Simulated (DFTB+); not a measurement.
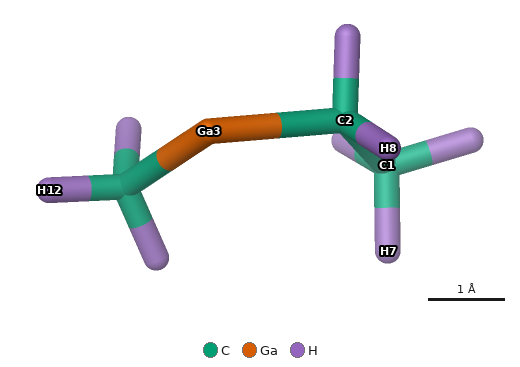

Fig. 1: The input geometry (stick view, seen at a tilt; atoms are numbered from 1 in the order of the input). Sticks mark near contacts. Bond lengths as drawn: C–C 1.46 Å, C–Ga 1.83 to 1.98 Å and C–H 1.07 to 1.17 Å.

**Geometry relaxation, with input and output: C$_{3}$H$_{8}$Ga (part 1 of 4)**

The run: geometry relaxation of C$_{3}$H$_{8}$Ga, multiplicity 2. Method and program: GFN1-xTB, R-SCC, dispersion built in (DFTB+ 25.1).

The geometry: force field.

**Log**
```
|  DFTB+ development version (commit: a23bfb2)

Reading input file 'dftb_in.hsd'
Parser version: 14

--------------------------------------------------------------------------------

Processed input in HSD format written to 'dftb_pin.hsd'

Starting initialization...
--------------------------------------------------------------------------------
OpenMP threads:              1
Chosen random seed:          522946941
Current stacksize:           unlimited
Mode:                        Geometry optimisation relaxation
Self consistent charges:     Yes
SCC-tolerance:                 0.100000E-07
Max. scc iterations:                    100
Shell resolved Hubbard:      Yes
Spin polarisation:           Yes
Nr. of up electrons:            12.000000
Nr. of down electrons:          11.000000
Periodic boundaries:         No
Electronic solver:           Relatively robust
Mixer:                       Broyden mixer
Mixing parameter:                  0.200000
Nr. of chrg. vec. in memory:            100
Max. SCC-cycles:                        100
Max. nr. of geometry steps:             200
tblite library version:      0.3.0
-> parametrization:          GFN1-xTB
-> repulsion:                Yes
-> dispersion:               Yes
-> halogen bonding:          Yes
-> electrostatics:           Yes
   -> isotropic:             Yes
   -> anisotropic:           No
   -> third-order:           Yes
Electronic temperature:              0.950045E-03 H      0.258520E-01 eV
Initial charges:             Set automatically (system chrg:   0.000E+00)
Included shells:             C:  s, p
                            Ga:  s, p, d
                             H:  s, s2
Spin coupling constants:     C   1(s)-1(s):   0.000000E+00
                             C   1(s)-2(p):   0.000000E+00
                             C   2(p)-1(s):   0.000000E+00
                             C   2(p)-2(p):   0.000000E+00
                             Ga  1(s)-1(s):   0.000000E+00
                             Ga  1(s)-2(p):   0.000000E+00
                             Ga  1(s)-3(d):   0.000000E+00
                             Ga  2(p)-1(s):   0.000000E+00
                             Ga  2(p)-2(p):   0.000000E+00
                             Ga  2(p)-3(d):   0.000000E+00
                             Ga  3(d)-1(s):   0.000000E+00
                             Ga  3(d)-2(p):   0.000000E+00
                             Ga  3(d)-3(d):   0.000000E+00
                             H   1(s)-1(s):   0.000000E+00
                             H   1(s)-2(s):   0.000000E+00
                             H   2(s)-1(s):   0.000000E+00
                             H   2(s)-2(s):   0.000000E+00
Extra options:
                             Mulliken analysis
                             Force calculation
Force type                   original

--------------------------------------------------------------------------------

***  Geometry step: 0

 iSCC Total electronic   Diff electronic      SCC error
    1   -0.11974183E+02    0.00000000E+00    0.70271059E+00
    2   -0.11954641E+02   -0.11974183E+02    0.27758433E+00
    3   -0.11981003E+02    0.19542050E-01    0.10517743E+00
    4   -0.11985616E+02   -0.26362021E-01    0.29234673E-01
    5   -0.11985772E+02   -0.46130701E-02    0.66394449E-02
    6   -0.11985800E+02   -0.15639467E-03    0.30294138E-02
    7   -0.11985804E+02   -0.27881637E-04    0.93612347E-03
    8   -0.11985804E+02   -0.36903012E-05    0.65336727E-03
    9   -0.11985804E+02   -0.84146741E-07    0.15768201E-03
   10   -0.11985804E+02   -0.77131000E-07    0.32274082E-04
   11   -0.11985804E+02   -0.86559204E-09    0.14264441E-04
   12   -0.11985804E+02   -0.52597926E-09    0.13617416E-05
   13   -0.11985804E+02   -0.12958701E-09    0.15367175E-06
   14   -0.11985804E+02   -0.13180568E-11    0.69652859E-07
   15   -0.11985804E+02   -0.71054274E-14    0.12690101E-07
   16   -0.11985804E+02   -0.53290705E-14    0.30143863E-08

Total Energy:                      -11.8278704655 H         -321.8527 eV
Extrapolated to 0K:                -11.8278704655 H         -321.8527 eV
Total Mermin free energy:          -11.8278704655 H         -321.8527 eV
Force related energy:              -11.8278704655 H         -321.8527 eV

total energy  -1.1827870E+01 H       energy change -1.1827870E+01 H
gradient norm  1.7874801E-01 H/a0    max. gradient  1.0226840E-01 H/a0
step length    0.0000000E+00 a0      max. step      0.0000000E+00 a0

--------------------------------------------------------------------------------

***  Geometry step: 1

 iSCC Total electronic   Diff electronic      SCC error
    1   -0.12003563E+02    0.00000000E+00    0.28733190E-01
    2   -0.12003735E+02   -0.17759112E-01    0.21862311E-01
    3   -0.12003764E+02   -0.17140086E-03    0.10979147E-01
    4   -0.12003767E+02   -0.29285026E-04    0.22982361E-02
    5   -0.12003768E+02   -0.32503764E-05    0.38951851E-03
    6   -0.12003768E+02   -0.11759487E-05    0.19044126E-03
    7   -0.12003768E+02   -0.48169754E-07    0.21874450E-04
    8   -0.12003768E+02   -0.23500176E-07    0.53747621E-05
    9   -0.12003768E+02   -0.11772805E-09    0.16848479E-05
   10   -0.12003768E+02   -0.92743591E-11    0.66706918E-06
   11   -0.12003768E+02   -0.18101076E-11    0.75862994E-07
   12   -0.12003768E+02   -0.42632564E-13    0.13764587E-07
   13   -0.12003768E+02   -0.35527137E-14    0.26701671E-08

Total Energy:                      -11.8503905728 H         -322.4655 eV
Extrapolated to 0K:                -11.8503905728 H         -322.4655 eV
Total Mermin free energy:          -11.8503905728 H         -322.4655 eV
Force related energy:              -11.8503905728 H         -322.4655 eV

total energy  -1.1850391E+01 H       energy change -2.2520107E-02 H
gradient norm  9.1562903E-02 H/a0    max. gradient  4.9252845E-02 H/a0
step length    1.7337504E-01 a0      max. step      9.9194322E-02 a0

--------------------------------------------------------------------------------

***  Geometry step: 2

 iSCC Total electronic   Diff electronic      SCC error
    1   -0.12016493E+02    0.00000000E+00    0.33178160E-01
    2   -0.12016600E+02   -0.12724310E-01    0.25785849E-01
    3   -0.12016611E+02   -0.10768515E-03    0.13393467E-01
    4   -0.12016613E+02   -0.10490700E-04    0.16932254E-02
    5   -0.12016614E+02   -0.20602402E-05    0.33104994E-03
    6   -0.12016614E+02   -0.95688600E-06    0.12965226E-03
    7   -0.12016614E+02   -0.41289027E-07    0.16255422E-04
    8   -0.12016614E+02   -0.13576651E-07    0.19384314E-05
    9   -0.12016614E+02   -0.79189988E-10    0.13618984E-05
   10   -0.12016614E+02   -0.28688163E-11    0.68820518E-06
   11   -0.12016614E+02   -0.26645353E-12    0.54378904E-07
   12   -0.12016614E+02   -0.40856207E-13    0.54450016E-08

Total Energy:                      -11.8613711988 H         -322.7643 eV
Extrapolated to 0K:                -11.8613711988 H         -322.7643 eV
Total Mermin free energy:          -11.8613711988 H         -322.7643 eV
Force related energy:              -11.8613711988 H         -322.7643 eV

total energy  -1.1861371E+01 H       energy change -1.0980626E-02 H
gradient norm  4.9205669E-02 H/a0    max. gradient  2.0934115E-02 H/a0
step length    1.8521571E-01 a0      max. step      1.0046901E-01 a0

--------------------------------------------------------------------------------

***  Geometry step: 3

 iSCC Total electronic   Diff electronic      SCC error
    1   -0.12020546E+02    0.00000000E+00    0.21735044E-01
    2   -0.12020589E+02   -0.39315756E-02    0.17299398E-01
    3   -0.12020591E+02   -0.43861774E-04    0.10446828E-01
    4   -0.12020591E+02   -0.10779830E-05    0.51581621E-03
    5   -0.12020591E+02   -0.34260298E-06    0.12667042E-03
    6   -0.12020591E+02   -0.10477584E-06    0.44746362E-04
    7   -0.12020591E+02   -0.47591122E-08    0.10521585E-04
    8   -0.12020591E+02   -0.15038317E-08    0.24273198E-05
    9   -0.12020591E+02   -0.38681947E-10    0.43311541E-06
   10   -0.12020591E+02   -0.86863849E-12    0.25265825E-06
   11   -0.12020591E+02   -0.49737992E-13    0.32041185E-07
   12   -0.12020591E+02   -0.28421709E-13    0.17989013E-08

Total Energy:                      -11.8654659198 H         -322.8758 eV
Extrapolated to 0K:                -11.8654659198 H         -322.8758 eV
Total Mermin free energy:          -11.8654659198 H         -322.8758 eV
Force related energy:              -11.8654659198 H         -322.8758 eV

total energy  -1.1865466E+01 H       energy change -4.0947210E-03 H
gradient norm  4.3833258E-02 H/a0    max. gradient  1.7016717E-02 H/a0
step length    1.2541370E-01 a0      max. step      7.0223610E-02 a0

--------------------------------------------------------------------------------

***  Geometry step: 4

 iSCC Total electronic   Diff electronic      SCC error
    1   -0.12021184E+02    0.00000000E+00    0.30291003E-01
    2   -0.12021297E+02   -0.59299760E-03    0.21438608E-01
    3   -0.12021298E+02   -0.11333985E-03    0.15505637E-01
    4   -0.12021298E+02   -0.48650096E-06    0.30813486E-03
    5   -0.12021298E+02   -0.13591944E-06    0.12074500E-03
    6   -0.12021298E+02   -0.87264839E-07    0.67624418E-04
    7   -0.12021298E+02   -0.47428408E-08    0.11687010E-04
    8   -0.12021298E+02   -0.11395169E-08    0.30401206E-05
    9   -0.12021298E+02   -0.61460170E-10    0.86714753E-06
   10   -0.12021298E+02   -0.17248425E-11    0.54867788E-06
   11   -0.12021298E+02   -0.26645353E-13    0.43225379E-07
   12   -0.12021298E+02   -0.49737992E-13    0.29378542E-08

Total Energy:                      -11.8697639428 H         -322.9927 eV
Extrapolated to 0K:                -11.8697639430 H         -322.9927 eV
Total Mermin free energy:          -11.8697639433 H         -322.9927 eV
Force related energy:              -11.8697639433 H         -322.9927 eV

total energy  -1.1869764E+01 H       energy change -4.2980235E-03 H
gradient norm  3.8138023E-02 H/a0    max. gradient  1.6094418E-02 H/a0
step length    1.8543585E-01 a0      max. step      9.5143052E-02 a0

--------------------------------------------------------------------------------

***  Geometry step: 5

 iSCC Total electronic   Diff electronic      SCC error
    1   -0.12018527E+02    0.00000000E+00    0.28314371E-01
    2   -0.12018633E+02    0.27711821E-02    0.16154964E-01
    3   -0.12018636E+02   -0.10619578E-03    0.12679063E-01
    4   -0.12018636E+02   -0.25934292E-05    0.49144925E-03
    5   -0.12018636E+02   -0.20799352E-06    0.15196972E-03
    6   -0.12018636E+02   -0.12748816E-06    0.70774050E-04
    7   -0.12018636E+02   -0.25042919E-08    0.14719119E-04
    8   -0.12018636E+02   -0.13425616E-08    0.30510439E-05
    9   -0.12018636E+02   -0.62053473E-10    0.66304199E-06
   10   -0.12018636E+02   -0.13820056E-11    0.32557989E-06
   11   -0.12018636E+02   -0.37303494E-13    0.18032747E-07
   12   -0.12018636E+02   -0.15987212E-13    0.31021155E-08

Total Energy:                      -11.8728410316 H         -323.0764 eV
Extrapolated to 0K:                -11.8728410338 H         -323.0764 eV
Total Mermin free energy:          -11.8728410360 H         -323.0764 eV
Force related energy:              -11.8728410360 H         -323.0764 eV

total energy  -1.1872841E+01 H       energy change -3.0770926E-03 H
gradient norm  3.5065272E-02 H/a0    max. gradient  1.5752038E-02 H/a0
step length    1.8701516E-01 a0      max. step      8.1588962E-02 a0

--------------------------------------------------------------------------------

***  Geometry step: 6

 iSCC Total electronic   Diff electronic      SCC error
    1   -0.12014126E+02    0.00000000E+00    0.24511724E-01
    2   -0.12014204E+02    0.45100441E-02    0.11313464E-01
    3   -0.12014208E+02   -0.77702014E-04    0.91052537E-02
    4   -0.12014208E+02   -0.39263839E-05    0.73984216E-03
    5   -0.12014208E+02   -0.28154639E-06    0.12978586E-03
    6   -0.12014208E+02   -0.13400340E-06    0.66320925E-04
    7   -0.12014208E+02   -0.31975915E-08    0.79363952E-05
    8   -0.12014208E+02   -0.21426878E-08    0.17658502E-05
    9   -0.12014208E+02   -0.20687452E-10    0.64883966E-06
   10   -0.12014208E+02   -0.36592951E-12    0.23947173E-06
   11   -0.12014208E+02   -0.35527137E-14    0.30781552E-07
   12   -0.12014208E+02   -0.19539925E-13    0.34592429E-08

Total Energy:                      -11.8754342361 H         -323.1470 eV
Extrapolated to 0K:                -11.8754342408 H         -323.1470 eV
Total Mermin free energy:          -11.8754342455 H         -323.1470 eV
Force related energy:              -11.8754342455 H         -323.1470 eV

total energy  -1.1875434E+01 H       energy change -2.5932095E-03 H
gradient norm  3.2592644E-02 H/a0    max. gradient  1.3865452E-02 H/a0
step length    2.0149521E-01 a0      max. step      9.8860986E-02 a0

--------------------------------------------------------------------------------

***  Geometry step: 7

 iSCC Total electronic   Diff electronic      SCC error
    1   -0.12010210E+02    0.00000000E+00    0.14080455E-01
    2   -0.12010230E+02    0.39982493E-02    0.10061567E-01
    3   -0.12010231E+02   -0.20193562E-04    0.70728405E-02
    4   -0.12010231E+02   -0.89025862E-06    0.67961528E-03
    5   -0.12010231E+02   -0.19390691E-06    0.93152662E-04
    6   -0.12010231E+02   -0.13080775E-06    0.45680139E-04
    7   -0.12010231E+02   -0.48204569E-08    0.10520338E-04
    8   -0.12010231E+02   -0.10769803E-08    0.13810607E-05
    9   -0.12010231E+02   -0.46970428E-10    0.43605517E-06
   10   -0.12010231E+02   -0.69988459E-12    0.25367721E-06
   11   -0.12010231E+02   -0.23092639E-13    0.19390166E-07
   12   -0.12010231E+02   -0.35527137E-14    0.10897543E-08

Total Energy:                      -11.8775098596 H         -323.2035 eV
Extrapolated to 0K:                -11.8775098618 H         -323.2035 eV
Total Mermin free energy:          -11.8775098639 H         -323.2035 eV
Force related energy:              -11.8775098639 H         -323.2035 eV

total energy  -1.1877510E+01 H       energy change -2.0756184E-03 H
gradient norm  3.0506642E-02 H/a0    max. gradient  1.4647616E-02 H/a0
step length    1.8073754E-01 a0      max. step      9.6375383E-02 a0

--------------------------------------------------------------------------------

***  Geometry step: 8

 iSCC Total electronic   Diff electronic      SCC error
    1   -0.12008762E+02    0.00000000E+00    0.12487990E-01
    2   -0.12008764E+02    0.14691894E-02    0.95154162E-02
    3   -0.12008765E+02   -0.23417118E-05    0.22616162E-02
    4   -0.12008765E+02   -0.49490692E-06    0.76979574E-03
    5   -0.12008765E+02   -0.43838748E-07    0.61484367E-04
    6   -0.12008765E+02   -0.17405213E-06    0.22625102E-04
    7   -0.12008765E+02   -0.46726125E-08    0.76052707E-05
    8   -0.12008765E+02   -0.10937029E-09    0.23102085E-05
    9   -0.12008765E+02   -0.14933832E-10    0.30165515E-06
   10   -0.12008765E+02   -0.61817218E-12    0.26275513E-07
   11   -0.12008765E+02   -0.21316282E-13    0.18155366E-07
   12   -0.12008765E+02    0.00000000E+00    0.60628180E-09

Total Energy:                      -11.8793759766 H         -323.2543 eV
Extrapolated to 0K:                -11.8793759768 H         -323.2543 eV
Total Mermin free energy:          -11.8793759770 H         -323.2543 eV
Force related energy:              -11.8793759770 H         -323.2543 eV

total energy  -1.1879376E+01 H       energy change -1.8661131E-03 H
gradient norm  2.8372899E-02 H/a0    max. gradient  1.1931092E-02 H/a0
step length    1.5012162E-01 a0      max. step      8.0210373E-02 a0

--------------------------------------------------------------------------------

***  Geometry step: 9

 iSCC Total electronic   Diff electronic      SCC error
    1   -0.12011837E+02    0.00000000E+00    0.15187880E-01
    2   -0.12011867E+02   -0.30721158E-02    0.11878510E-01
    3   -0.12011867E+02   -0.29460790E-04    0.78941089E-02
    4   -0.12011867E+02   -0.82062742E-06    0.68613101E-03
    5   -0.12011868E+02    0.88063574E-07    0.10662534E-03
    6   -0.12011868E+02   -0.22333733E-06    0.67917802E-04
    7   -0.12011868E+02   -0.26326532E-08    0.14217348E-04
    8   -0.12011868E+02   -0.75957018E-09    0.18540358E-05
    9   -0.12011868E+02   -0.95290886E-10    0.51318816E-06
   10   -0.12011868E+02   -0.48672177E-12    0.16454418E-06
   11   -0.12011868E+02   -0.15987212E-13    0.11666660E-07
   12   -0.12011868E+02   -0.19539925E-13    0.12321502E-08
```

Run time: the DFTB+ run behind this (12 atoms in its input) needed 1.2 s of wall time on one thread of AMD EPYC 7R13 (Zen 3). Launch command: `dftb+ > run.log`. The host was shared, so the time is rough.
